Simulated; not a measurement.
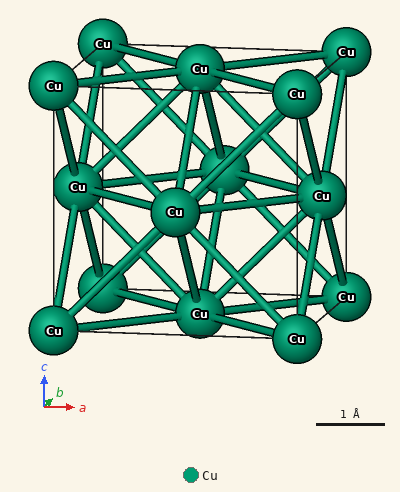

**Figure 1.** The structure as given in the input (ball-and-stick view of the cell 4 times as large as that of the calculation, set on its symmetry axes, seen slightly off an axis).

# Cu: field-gradient calculation

Cu (Fm-3m, 1 atom in the cell), computed with DFT, r2SCAN, PAW with the program's default frozen-core files, scalar-relativistic, no spin polarisation.

Its volume is 1.04 times that of the source entry. It belongs to a series of runs on one base structure; here: functional r2scan, volume scaled by 1.04, PAW files.

**The input**
```yaml
crystal:
  lattice:
    - [0.0, 1.8387671157, 1.8387671157]
    - [1.8387671157, 0.0, 1.8387671157]
    - [1.8387671157, 1.8387671157, 0.0]
  atoms:
    - { symbol: Cu, position: [0.0, 0.0, 0.0] }
kpoints:
  mp_grid: { grid: [20, 20, 20] }
scf:
  occupations: { method: fermi_dirac, width: 0.03 }
hamiltonian:
  xc: r2scan
  pseudopotentials: { kind: paw }
output:
  forces: true
  stress: true
  eigenvalues: true
  efg: { contact_densities: true }
  write_density: true
  write_potential: true
  elf: true
  volumetric_format: npy
```

Launched with:
```bash
dft run input.yaml --threads 1 --pin off --max-ram 2048MiB --backend cpu --events-out ev --progress --plain --runs-dir out
```

**What the program printed**
```
Engine: dft, aarch64-unknown-linux-gnu
Pseudopotentials: kind: paw
Pseudopotential: Cu, paw, valence charge 19, recommended cutoff 500 eV (meta_gga), Cu.paw
Functional definition: r2SCAN
  parameter k0 = 0.174
  parameter k1 = 0.065
  parameter a1 = 4.9479
  exchange = r2scan_x(k0 = k0, k1 = k1, a1 = a1)
  correlation = r2scan_c
Crystal: 1 atoms, lattice volume = 12.434 Å³
Basis set: ecut = 500 eV, 331 PW (Γ), exchange–correlation on 80×80×80 points (64 copies of the dense FFT grid, shifted against one another)
Bands: 14, of which v1, the nominal top of the filled ones, is band 10 counted from 1 (9 counted from 0)
Symmetry: 48 space group operations
Space group: Fm-3m (ITA 225), of the structure as read, at distance tolerance 2.3e-5 Å
k-points: 256 of 8000
Non-local potential: Cu, projectors of the file, l = 0: 3, l = 1: 2, l = 2: 3, l = 3: 1
PAW form: soft (Blöchl's): semilocal exchange-correlation on the pseudo side does not see the compensation charge
PAW frozen core: Cu, regenerated for the run's functional (the file was generated under x = pbe(κ = 0.804, μ = 0.2195149727645171), c = pbe(β = 0.06672455060314922))
PAW one-centre angular grid: Cu, 590 points (default); XC on 160 Gauss nodes
Initial density: superposition of atomic densities (neutral atoms: chi_scale 0, normalization atom), corrected by the library's trained network
Initial wavefunctions: pseudopotential atomic-orbital guess
Functional: x = r2scan, c = r2scan; τ floored in thin density (d = 2e-4 eV/Å³)
SCF iter   1: F=—  HF=-6631.222504 eV  |F-HF|=—  |Δ(HF+E_count)|=         —  Δρ=4.07e-2  dr2=1.15e-1  dr2_τ=9.91e-4  ethr=1.77e-3  ⟨swp⟩=5.4  Hψ=18131  notcnv=0
preconditioner: auto → none  [metal: Δε(μ)=0.030 eV  Ē_g=17.357 eV  σ=0.030 eV  W_gap=0.24  n_scr=0 (ndim 8)  ℏωp=34.9 eV  f_vac=0.000  D(μ)=0.23/eV (n_scr^D=0)]
SCF iter   2: F=—  HF=-6631.239966 eV  |F-HF|=—  |Δ(HF+E_count)|=   1.75e-2  Δρ=4.37e-2  dr2=1.30e-1  dr2_τ=1.19e-3  ethr=6.03e-4  ⟨swp⟩=2.3  Hψ=8083  notcnv=0  defer=90
SCF iter   3: F=—  HF=-6631.202257 eV  |F-HF|=—  |Δ(HF+E_count)|=   3.77e-2  Δρ=7.76e-4  dr2=2.62e-5  dr2_τ=8.68e-6  ethr=6.03e-4  ⟨swp⟩=2.3  Hψ=6269  notcnv=0  defer=90
SCF iter   4: F=—  HF=-6631.202067 eV  |F-HF|=—  |Δ(HF+E_count)|=   1.90e-4  Δρ=1.14e-3  dr2=1.07e-4  dr2_τ=1.19e-6  ethr=1.38e-7  ⟨swp⟩=2.0  Hψ=7330  notcnv=0  defer=90
SCF iter   5: F=—  HF=-6631.202059 eV  |F-HF|=—  |Δ(HF+E_count)|=   8.78e-6  Δρ=1.50e-4  dr2=2.02e-6  dr2_τ=3.83e-8  ethr=1.38e-7  ⟨swp⟩=2.0  Hψ=4855  notcnv=0  defer=90
SCF iter   6: F=-6631.202063 eV  HF=-6631.202063 eV  |F-HF|=1.61e-8  |Δ(HF+E_count)|=   4.42e-6  Δρ=1.94e-5  dr2=2.71e-8  dr2_τ=8.06e-10  ethr=5.26e-10  ⟨swp⟩=7.2  Hψ=23025  notcnv=0
SCF 1 converged in 6 iterations: F = -6631.202063 eV  dr2 = 2.71e-8
  greatest PAW one-centre occupation: 1.000 electrons in one spin orbital (limit 2), on the Cu atom at site 0 (counted from 0), in its partial waves of l = 0
```

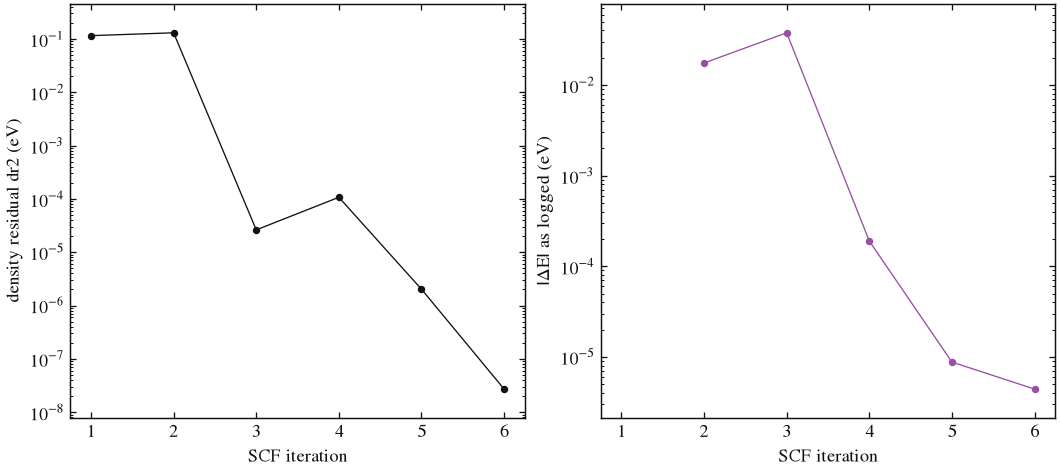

**Figure 2.** Convergence of the self-consistent field: density residual dr2 and size of the energy change against the SCF iteration. The residual comes down, with one marked jump up, by a factor of about 4, at step 4.

```
SCF converged after 6 iterations
Free energy (F): -6631.202063 eV
Harris-Foulkes:  -6631.202063 eV  (|F-HF|=1.61e-8)
Internal energy: -6631.201299 eV  (E = F + TS)
E sigma→0 (E₀):  -6631.201681 eV
Entropy (-TS):   -0.000764 eV (-0.764 meV/atom)
Fermi energy:    15.452289 eV
--- Per-component energies (eV) ---
  E_band       = -403.867275
  E_kinetic    = 299.033969
  E_local      = -4155.779115  (includes V_loc(G=0)·N_el)
  E_nonlocal   = 396.359588
  E_hartree    = 1832.263240
  E_xc         = -83.154079
  E_vxc        = -123.679203  (∫ρ·V_xc dr)
  E_paw        = -1679.224415  (= ΣΔE_a)
  E_vpaw       = -493.205320  (= ΣTr[D̂ρ^β])
  E_aug_tail   = 0.000128  (compensation charges beyond the density's cutoff)
  E_vtau       = 8.889817  (kinetic-family band-sum trace: ∫τ·v_τ [+ j·A + Jᵃ·Aᵃ] dr)
  E_ewald      = -3240.399508
  E_core_change = -0.301108  (= ΣΔE_core)
  E_smearing   = -0.000764  (= −TS)
  E_closure    = 0.000000  (closes the sum)
  Σ components = -6631.202063   (vs F -6631.202063, Δ=0.00e0)
--- Forces (eV/Å), atoms counted from 1 ---
  atom   1  Cu    -0.00000000     0.00000000     0.00000000
  max |Σ_I F_I| component: 1.97e-31 eV/Å
--- Stress (GPa, compression-positive) ---
      -10.981153       0.000000       0.000000
        0.000000     -10.981153      -0.000000
       -0.000000      -0.000000     -10.981153
  P = ⅓ Tr σ = -10.9812 GPa (-109.812 kbar)
--- PAW observables at the nuclei: V_zz in 10²¹ V/m², potentials from the cell's mean, atoms counted from 1 ---
  atom   1  Cu V_zz =    +0.000000   η = 0.0000   by run symmetry: forbidden
            electrostatic potential = -3761.356297 V   contact ρ = 147421.625996 e/Å³
--- Band table (eV; the first three rows and the last of 256) ---
  k-point 0: bands = ["-100.8192", "-56.5934", "-56.5934", "-56.5934", "6.1637", "12.5378", "12.5378", "12.5378", "13.2935", "13.2935", "38.4387", "40.8908", "40.8908", "40.8908"]
  k-point 1: bands = ["-100.8189", "-56.5956", "-56.5938", "-56.5938", "6.2553", "12.5191", "12.5544", "12.5544", "13.2870", "13.2870", "37.8749", "39.6948", "40.5685", "40.5685"]
  k-point 2: bands = ["-100.8182", "-56.6020", "-56.5947", "-56.5947", "6.5278", "12.4671", "12.5988", "12.5988", "13.2725", "13.2725", "35.7254", "39.1319", "39.9522", "39.9522"]
  k-point 255: bands = ["-100.8049", "-56.6533", "-56.6533", "-56.6283", "11.4500", "12.0408", "12.0408", "13.2573", "13.9894", "21.7316", "21.7316", "23.8100", "24.3320", "43.9907"]
```

**File rho_z.tsv**
```
# z_ang	rho[e/angstrom^3]
# format = dft-planar-average/11
# lattice	0.000000000	1.838767116	1.838767116
# lattice	1.838767116	0.000000000	1.838767116
# lattice	1.838767116	1.838767116	0.000000000
# sites	1
# site	29	0.000000000	0.000000000	0.000000000
0.000000	4.556663e0
0.130020	4.155240e0
0.260041	3.187402e0
0.390061	2.128443e0
0.520082	1.306554e0
0.650102	7.872980e-1
0.780123	4.948472e-1
0.910143	3.394649e-1
1.040164	2.625421e-1
1.170184	2.299079e-1
1.300205	2.213534e-1
1.430225	2.299079e-1
1.560246	2.625421e-1
1.690266	3.394649e-1
1.820287	4.948472e-1
1.950307	7.872980e-1
2.080328	1.306554e0
2.210348	2.128443e0
2.340368	3.187402e0
2.470389	4.155240e0
```

**File v_z.tsv**
```
# z_ang	v_es[eV]	v_tot[eV]
# format = dft-planar-average/11
# xc	r2scan
# density_cutoff_ev	2000
# datasets	Cu=:simpson_from_first_knot:soft:shift=0
# lattice	0.000000000	1.838767116	1.838767116
# lattice	1.838767116	0.000000000	1.838767116
# lattice	1.838767116	1.838767116	0.000000000
# sites	1
# site	29	0.000000000	0.000000000	0.000000000
0.000000	-8.475707e-1	-1.585507e1
0.130020	-5.007134e-1	-1.538501e1
0.260041	5.447562e-1	-1.392026e1
0.390061	2.288057e0	-1.150487e1
0.520082	4.672795e0	-8.344104e0
0.650102	7.503992e0	-4.732012e0
0.780123	1.041624e1	-1.156796e0
0.910143	1.296020e1	1.919766e0
1.040164	1.478307e1	4.214158e0
1.170184	1.575988e1	5.498824e0
1.300205	1.603240e1	5.858193e0
1.430225	1.575988e1	5.498824e0
1.560246	1.478307e1	4.214158e0
1.690266	1.296020e1	1.919766e0
1.820287	1.041624e1	-1.156796e0
1.950307	7.503992e0	-4.732012e0
2.080328	4.672795e0	-8.344104e0
2.210348	2.288057e0	-1.150487e1
2.340368	5.447562e-1	-1.392026e1
2.470389	-5.007134e-1	-1.538501e1
```

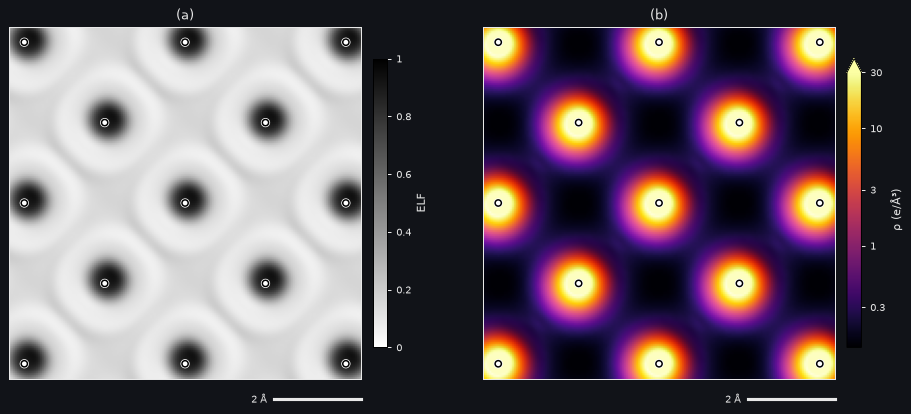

**Figure 3.** (a) ELF; (b) valence electron density on the (100) plane of the conventional cell. Circles mark the nuclei in the plane (Cu). The plane passes through Cu nuclei. Cu–Cu (2.60 Å): ρ is about 0.26 e/Å³ halfway; the ELF is about 0.20 at the midpoint (no localised pair between them). Away from the nuclei the density in this plane falls to 0.14 e/Å³ at its lowest. The strong features right at Cu lie inside the PAW spheres (semicore, d or f shells) and say nothing about bonding. Core electrons are frozen (PAW), so the fields are smoothed inside the atomic spheres.

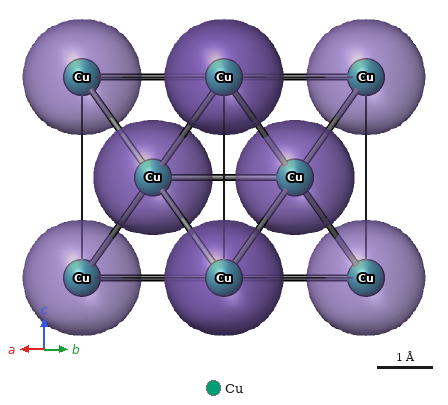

**Figure 4.** Isosurface of the valence charge density (pseudo) at 0.3 e/Å³ (purple), seen along [110]. Sticks mark near contacts. The outline is the cell set on symmetry axes. At this value the density breaks into separate islands; it holds about 90 % of the electrons treated as valence (semicore included). It is pinched off along the Cu–Cu (2.60 Å) contacts. On the grid the lowest density along these lines, outside the cores, is 0.25 e/Å³ (Cu–Cu, 2.60 Å).

**Results in brief**

| quantity | value |
| --- | --- |
| outcome | converged |
| space group (tolerance 0.01 Å) | Fm-3m (225) |
| electrons treated | 19 |
| free energy | −6631.2021 eV |
| Fermi energy | 15.452 eV |
| pressure | −10.98 GPa |
| field gradient V_zz (10²¹ V/m²) | zero at all sites |
| largest force (length of the vector) | under 0.001 eV/Å |
| hardware | 1 thread of Arm Neoverse V1, 24 GiB of memory available, shared host |
| wall time | 8 s |
| peak memory | 0.41 GiB |

The cell is under a tension of 11.0 GPa at this level, so it is not at its equilibrium volume.
